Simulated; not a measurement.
# Sc2CS2: single-point calculation

The run: single-point calculation of Sc2CS2 (slab, 5 atoms in the cell). Method and program: DFT PBE+D3(BJ), scalar-relativistic, plane waves, PAW, no spin polarisation.

It belongs to a series of runs on one base structure; here: clean surface. Figures and captions count atoms from 1; the log counts them from 0 in places.

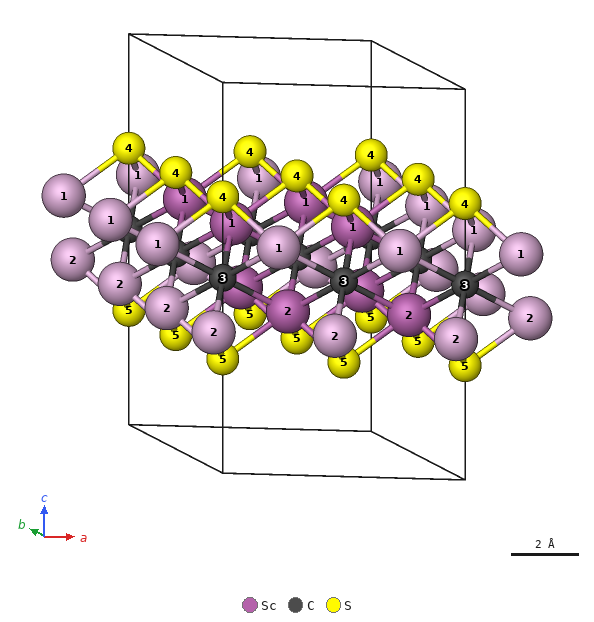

**Figure 1.** The structure as given in the input (ball-and-stick view of the 2 × 2 repeat of the cell, with the vacuum cut short, seen slightly off an axis; neighbours outside the cell are drawn fainter; atoms are numbered from 1 in the order of the input). An atom can appear more than once, as a periodic image.

Results in brief

```tsv
quantity	value
outcome	converged
electrons treated	38
free energy	−6332.6260 eV
work function, top face	5.54 eV
work function, bottom face	5.54 eV
Fermi energy	−1.291 eV
gap on the k-point mesh	1.43 eV
work function (upper face)	5.54 eV
largest force (length of the vector)	0.001 eV/Å
hardware	1 thread of Arm Neoverse N1, 98 GiB of memory available, shared host
wall time	4.8 min
peak memory	0.92 GiB
```

The input
```yaml
crystal:
  lattice:
    - [3.6549634438, 0.0, 0.0]
    - [-1.8274817219, 3.1652911922, 0.0]
    - [0.0, 0.0, 24.9634264327]
  atoms:
    - { symbol: Sc, position: [0.3333333333, 0.6666666667, 0.5484430907] }
    - { symbol: Sc, position: [0.6666666667, 0.3333333333, 0.4515566549] }
    - { symbol: C, position: [0.0, 0.0, 0.4999987002] }
    - { symbol: S, position: [0.0, 0.0, 0.5994139656] }
    - { symbol: S, position: [0.0, 0.0, 0.4005860344] }
basis:
  ecutwfc: 420.0
  fft_grid_basis: typed
kpoints:
  mp_grid: { grid: [33, 33, 1] }
hamiltonian:
  xc: pbe
  dispersion: d3bj
  pseudopotentials: { kind: paw }
scf:
  occupations: { method: gaussian, width: 0.05 }
output:
  forces: true
  eigenvalues: true
  band_densities:
    - { e_range: [-2.7, -1.9] }
    - { e_range: [-1.9, -1.3] }
    - { e_range: [-1.3, -0.95] }
    - { e_range: [-0.95, 0.0] }
    - { e_range: [0.0, 0.95] }
    - { e_range: [0.95, 1.3] }
    - { e_range: [1.3, 1.9] }
    - { e_range: [1.9, 2.5] }
  band_residual_tolerance: 1.0e-05
  write_potential: true
  elf: true
  write_density: true
  volumetric_format: npy
efield:
  axis: 3
  dipole_correction: true
  ramp_width: 0.04
checkpoint:
  read: start.run
  write: ck
  compress: false
  write_wavefunctions: false
  write_every: 100000
```

Run as:
```bash
dft run input.yaml --threads 1 --pin off --max-ram 2211MiB --backend cpu --events-out ev --progress --plain --runs-dir out
```

The program's output
```
Engine: dft, aarch64-unknown-linux-gnu
Pseudopotentials: kind: paw
Pseudopotential: Sc, paw, valence charge 11, recommended cutoff 420 eV (normal), Sc.paw
Pseudopotential: C, paw, valence charge 4, recommended cutoff 420 eV (normal), C.paw
Pseudopotential: S, paw, valence charge 6, recommended cutoff 420 eV (normal), S.paw
Functional definition: PBE
  parameter kappa = 0.804
  parameter beta = 0.06672455060314922
  exchange = pbe_x(kappa = kappa, mu = beta*pi^2/3)
  correlation = pbe_c(beta = beta)
Crystal: 5 atoms, lattice volume = 288.802 Å³
Basis set: ecut = 420 eV, 5543 PW (Γ), exchange–correlation on 50×50×360 points (8 copies of the dense FFT grid, shifted against one another)
Bands: 24, of which v1, the nominal top of the filled ones, is band 19 counted from 1 (18 counted from 0)
Symmetry: 6 space group operations
k-points: 108 of 1089 (time reversal used)
Non-local potential: Sc, projectors of the file, l = 0: 3, l = 1: 2, l = 2: 3, l = 3: 1
Non-local potential: C, projectors of the file, l = 0: 2, l = 1: 2, l = 2: 1
Non-local potential: S, projectors of the file, l = 0: 2, l = 1: 2, l = 2: 2
PAW form: soft (Blöchl's): semilocal exchange-correlation on the pseudo side does not see the compensation charge
PAW one-centre angular grid: Sc, 590 points (default); XC on 64 Gauss nodes
PAW one-centre angular grid: C, 110 points (default); XC on 64 Gauss nodes
PAW one-centre angular grid: S, 110 points (default); XC on 64 Gauss nodes
Initial density: read from a saved state, or passed on in memory by an earlier SCF of this step, an earlier step, the calling program or the single point that the run made first
Stability of the state it starts from, as read at its close in the unpolarized treatment: not read negative (Ritz values of 1 − χ₀K, real part plus size of imaginary part, from 1.0 to 5.3, by its mixing steps under the symmetry group of the SCF that read it)
Initial wavefunctions: pseudopotential atomic-orbital guess
Functional: x = pbe(κ = 0.804, μ = 0.2195149727645171), c = pbe(β = 0.06672455060314922)
iter 1 solved again at ethr=1.38e-6 eV; its pass at ethr=3.10e-3 eV (dr2=5.25e-4 eV) is discarded
SCF iter   1: F=—  HF=-6332.625939 eV  |F-HF|=—  |Δ(HF+E_count)|=         —  Δρ=3.31e-6  dr2=2.53e-8  ethr=1.38e-6  p=-0.000 e·Å  D=-4.08e-6 V/Å  ΔV_dip=0.00 eV  dr2_dipole=3.54e-10  V_vac-E_F(+/−)=5.54/5.54 eV  ⟨swp⟩=3.1  Hψ=19866  notcnv=0
efield: sawtooth ramp at fractional position 0.9800 (handed on by an earlier solve), width 0.0400; the density the first Hamiltonian is built on has a dipole p = -0.000 e·Å; the dipole correction subtracts the counter field D = -4.08e-6 V/Å, which shifts the + side's vacuum level by +0.00 eV against the − side's; the planar-averaged density in the ramp window peaks in size at 1.4e-7 e/Å³
eigensolver tolerance schedule: the retry pair's looser diagonalisation over-reported the residual by 20761.38 of it (diagonalisation noise at an unbounded share of the residual, at the tolerance the schedule requests for it); recorded, not acted on — ethr = c·dr2/N_el stays at c = 1.0e-1
preconditioner: auto → none  [insulator: Δε(μ)=1.434 eV  Ē_g=7.252 eV  σ=0.050 eV  W_gap=1.00  n_scr=14 (ndim 8)  ℏωp=10.2 eV  f_vac=0.663  D(μ)=0.00/eV (n_scr^D=0)  ε∞_Penn≈3.0]
SCF iter   2: F=—  HF=-6332.626021 eV  |F-HF|=—  |Δ(HF+E_count)|=   8.20e-5  Δρ=4.14e-6  dr2=9.76e-8  ethr=6.66e-11  p=-0.000 e·Å  D=-1.46e-5 V/Å  ΔV_dip=0.00 eV  dr2_dipole=1.30e-8  V_vac-E_F(+/−)=5.54/5.54 eV  ⟨swp⟩=22.2  Hψ=27044  notcnv=0
SCF iter   3: F=—  HF=-6332.626021 eV  |F-HF|=—  |Δ(HF+E_count)|=   4.95e-9  Δρ=2.46e-6  dr2=1.03e-7  ethr=6.66e-11  p=0.000 e·Å  D=7.78e-6 V/Å  ΔV_dip=-0.00 eV  dr2_dipole=3.00e-8  V_vac-E_F(+/−)=5.54/5.54 eV  ⟨swp⟩=2.0  Hψ=3564  notcnv=0
SCF iter   4: F=-6332.626021 eV  HF=-6332.626021 eV  |F-HF|=1.36e-9  |Δ(HF+E_count)|=   9.72e-9  Δρ=1.59e-6  dr2=6.02e-9  ethr=6.66e-11  p=-0.000 e·Å  D=-5.65e-6 V/Å  ΔV_dip=0.00 eV  dr2_dipole=4.92e-13  V_vac-E_F(+/−)=5.54/5.54 eV  ⟨swp⟩=9.4  Hψ=18968  notcnv=0
SCF 1 converged in 4 iterations: F = -6332.626021 eV  dr2 = 6.02e-9
  greatest PAW one-centre occupation: 0.998 electrons in one spin orbital (limit 2), on the Sc atom at site 1 (counted from 0), in its partial waves of l = 0
```

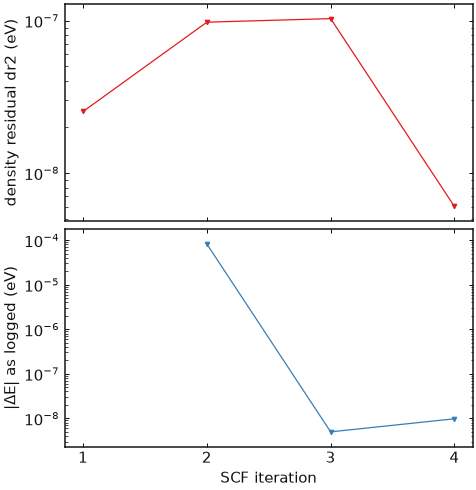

**Figure 2.** Convergence of the self-consistent field: density residual dr2 and size of the energy change against the SCF iteration. The residual comes down, with one marked jump up, by a factor of about 4, at step 2.

```
NSCF: frozen V_eff on 108 k-points
efield: sawtooth ramp at fractional position 0.9800 (kept from the solve that this one continues, or follows in the run), width 0.0400; the density the first Hamiltonian is built on has a dipole p = -0.000 e·Å; the dipole correction subtracts the counter field D = -5.65e-6 V/Å, which shifts the + side's vacuum level by +0.00 eV against the − side's; the planar-averaged density in the ramp window peaks in size at 1.4e-7 e/Å³
SCF converged after 4 iterations
Free energy (F): -6332.626021 eV
Harris-Foulkes:  -6332.626021 eV  (|F-HF|=1.36e-9)
Internal energy: -6332.626021 eV  (E = F + TS)
E sigma→0 (E₀):  -6332.626021 eV
Fermi energy:    -1.290620 eV
Dipole field:    D = -0.000006 V/Å  (p = -0.000010 e·Å, saw-weighted, corrected)
Work function:   Φ+ = 5.5419 eV   Φ− = 5.5418 eV
Levels:          The Fermi level and band energies are counted from a zero that moves with the ramp; work functions are not
--- Per-component energies (eV) ---
  E_band       = -685.288371
  E_kinetic    = 824.611797
  E_local      = -28964.720038  (includes V_loc(G=0)·N_el)
  E_nonlocal   = 245.925674
  E_hartree    = 13975.286136
  E_xc         = -453.474064
  E_vxc        = -496.003326  (∫ρ·V_xc dr)
  E_paw        = -3208.758669  (= ΣΔE_a)
  E_vpaw       = -245.672308  (= ΣTr[D̂ρ^β])
  E_aug_tail   = 0.000027  (compensation charges beyond the density's cutoff)
  E_efield     = 0.000000  (sawtooth field / dipole correction)
  E_vefield    = -0.000000  (∫n·V_field dr)
  E_ewald      = 11249.786063
  E_disp       = -1.282946  (pairwise vdW)
  E_smearing   = -0.000000  (= −TS)
  E_closure    = -0.000000  (closes the sum)
  Σ components = -6332.626021   (vs F -6332.626021, Δ=0.00e0)
--- Forces (eV/Å), atoms counted from 1 ---
  atom   1  Sc     0.00000000    -0.00000000    -0.00127755
  atom   2  Sc     0.00000000     0.00000000     0.00128009
  atom   3  C      0.00000000    -0.00000000     0.00000718
  atom   4  S      0.00000000    -0.00000000     0.00026262
  atom   5  S      0.00000000     0.00000000    -0.00027091
  max |Σ_I F_I| component: 1.42e-6 eV/Å
--- Band table (eV; the first three rows and the last of 108) ---
  k-point 0: bands = ["-50.2573", "-50.2188", "-28.9936", "-28.8906", "-28.8906", "-28.8459", "-28.8459", "-28.7833", "-14.3119", "-13.8959", "-10.6457", "-5.9435", "-3.8330", "-3.8330", "-3.3170", "-3.3170", "-3.1919", "-2.0062", "-2.0062", "0.3065", "1.1169", "1.1169", "1.3865", "2.1903"]
  k-point 1: bands = ["-50.2571", "-50.2188", "-28.9932", "-28.8926", "-28.8911", "-28.8470", "-28.8459", "-28.7828", "-14.3049", "-13.8909", "-10.6435", "-5.9355", "-3.8619", "-3.8268", "-3.3367", "-3.3165", "-3.1884", "-2.0230", "-2.0201", "0.2986", "1.1201", "1.1337", "1.4026", "2.0472"]
  k-point 2: bands = ["-50.2565", "-50.2187", "-28.9920", "-28.8985", "-28.8927", "-28.8504", "-28.8461", "-28.7815", "-14.2839", "-13.8761", "-10.6370", "-5.9119", "-3.9439", "-3.8085", "-3.3945", "-3.3151", "-3.1799", "-2.0715", "-2.0608", "0.2770", "1.1137", "1.1810", "1.4471", "1.8736"]
  k-point 107: bands = ["-50.2247", "-50.2247", "-29.0484", "-28.9943", "-28.9943", "-28.9369", "-28.8133", "-28.8133", "-13.3915", "-13.2152", "-10.3206", "-4.9024", "-4.7730", "-4.7730", "-4.6881", "-4.6880", "-3.2055", "-3.2054", "-2.7408", "0.0832", "0.2464", "0.2464", "1.6692", "1.6692"]
--- Band densities, each state counted as filled ---
  window                                       electrons  max residual (eV)  cut levels
  e_range: [-2.7, -1.9]                         4.876033             3.5e-9           0
  e_range: [-1.9, -1.3]                         3.948577             3.5e-9           0
  e_range: [-1.3, -0.95]                        0.584022             1.2e-9           0
  e_range: [-0.95, 0]                           0.235078             2.1e-9           0
  e_range: [0, 0.95]                            1.090909             3.4e-6           0
  e_range: [0.95, 1.3]                          0.517906             3.5e-6           0
  e_range: [1.3, 1.9]                           2.260790             2.3e-6           0
  e_range: [1.9, 2.5]                           0.708907             2.4e-6           0
```

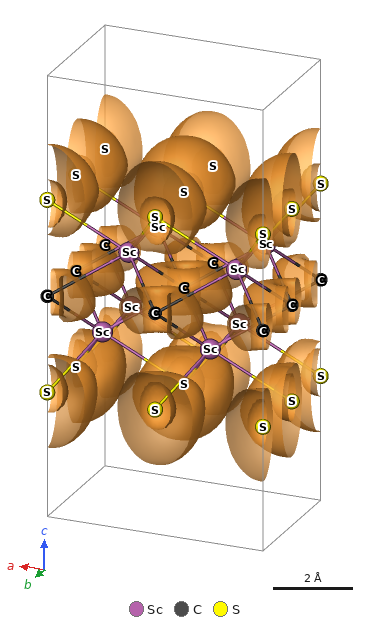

**Figure 3.** Isosurface of the ELF at 0.7 (orange), seen at an oblique angle. Core shells and regions of very low density are left out. Sticks mark near contacts. Values along the shortest contacts: Sc–C (2.43 Å): the ELF is about 0.20 at the midpoint (a closed-shell, largely ionic contact). Sc–S (2.46 Å): the ELF is about 0.45 at the midpoint. Core electrons are frozen (PAW), so the fields are smoothed inside the atomic spheres.

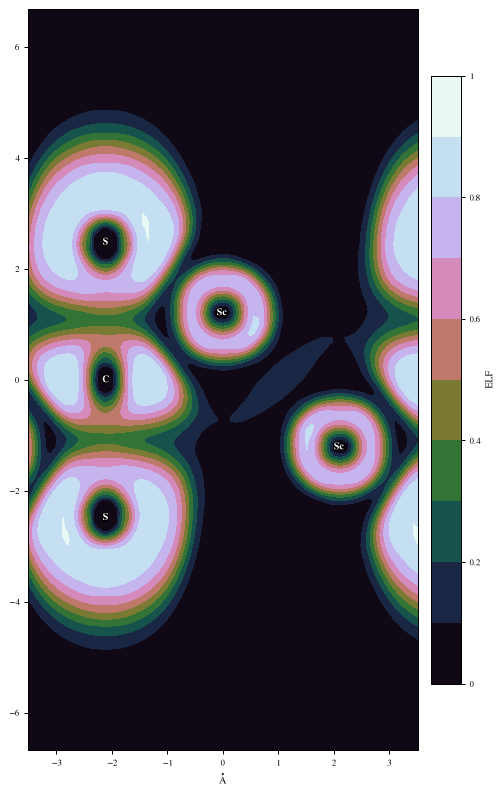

**Figure 4.** Electron localisation function on the (110) plane of the calculation cell, a cut from vacuum to vacuum. Atoms in the plane: Sc, C and S. Sc–C (2.43 Å): the ELF is about 0.20 at the midpoint, which marks a largely ionic contact. Sc–S (2.46 Å): the ELF is about 0.45 at the midpoint. The strong features right at Sc lie inside the PAW spheres (semicore, d or f shells) and say nothing about bonding.
